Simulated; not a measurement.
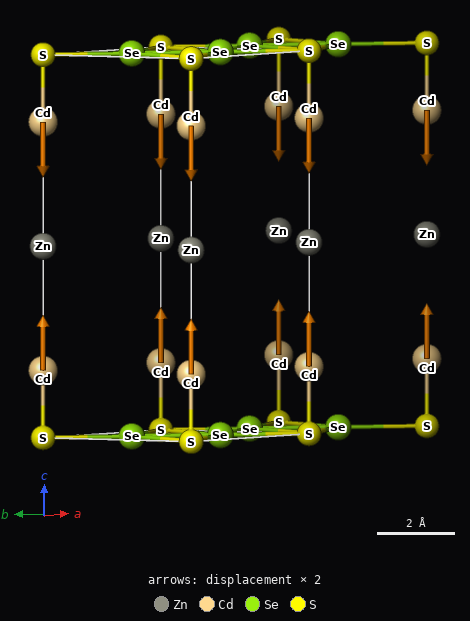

This is a relaxation of a crystal of ZnCd2Se2S (a generated structure, set up in P6/mmm) (coarse preliminary run). The starting structure is drawn; orange arrows show the displacements (the part carried along by the change of the cell is left out), 2 times their true length.

A ball-and-stick model of the cell of the calculation, repeated 2 × 1 × 1 with one cell outlined, seen from a free direction.

Computed with DFT PBE, scalar-relativistic, plane waves, PAW.

The input:
```yaml
crystal:
  lattice:
    - [4.09826262, 0.0, 0.0]
    - [-2.04913131, 3.54919954, 0.0]
    - [0.0, 0.0, 10.05893746]
  atoms:
    - { symbol: Zn, position: [0.0, 0.0, 0.5] }
    - { symbol: Cd, position: [0.0, 0.0, 0.17555453] }
    - { symbol: Cd, position: [0.0, 0.0, 0.82444547] }
    - { symbol: Se, position: [0.33333333, 0.66666667, 0.0] }
    - { symbol: Se, position: [0.66666667, 0.33333333, 0.0] }
    - { symbol: S, position: [0.0, 0.0, 0.0] }
basis:
  ecutwfc: 420
kpoints:
  mp_grid: { grid: [6, 6, 2] }
hamiltonian:
  xc: pbe
scf:
  occupations: { method: gaussian, width: 0.1 }
  lower_state_search: "off"
output:
  forces: true
  stress: true
  eigenvalues: true
relax:
  adjacent_minimum: "off"
  f_tol: 0.04
  max_steps: 70
  cell: { stress_tol: 0.4 }
```

Launched with:
```bash
dft run input.yaml --threads 1 --pin off --max-ram 2560MiB --backend cpu --events-out ev --progress --plain --runs-dir out
```

### Which element moves most?

Cadmium: up to 0.73 Å, against 0.00 Å for selenium.

### What happened in the run?

The largest moves relative to the cell, 0.73 Å, are those of Cd2 and Cd3. Cd2 goes along +c. Se and Zn and S stay in place. Cell: a = b 4.098 → 4.893 Å (+19.4 %), c 10.059 → 10.381 Å (+3.2 %). Volume +47.1 %. Some distances before and after: Cd2–S6 1.766 → 2.557 Å, Zn1–Cd2 3.264 → 2.633 Å, Se4–S6 2.366 → 2.825 Å, Se4–Se5 2.366 → 2.825 Å. The space group stays P6/mmm (No. 191). Over 10 accepted moves (12 points after the start) the energy falls by 2969 meV per atom. The largest force component goes from 27 to 0.015 eV/Å. Pressure: 58.86 GPa at the start and −0.05 GPa at the end. The SCF was repeated twice at an unchanged geometry on a basis and grid sized afresh for the cell, which shifted the energy by 17.2 meV per atom at most.

Limits of the set-up: without a dispersion correction the spacing of layers or molecules that only dispersion holds together is unreliable.

A run of the PBE cell relaxation behind this (6 atoms in its input) needed 48 s (wall time) on one thread of AMD EPYC 9R45 (Zen 5), with a peak memory of 0.59 GiB. The host was shared, so the time is rough. The program was a development build.
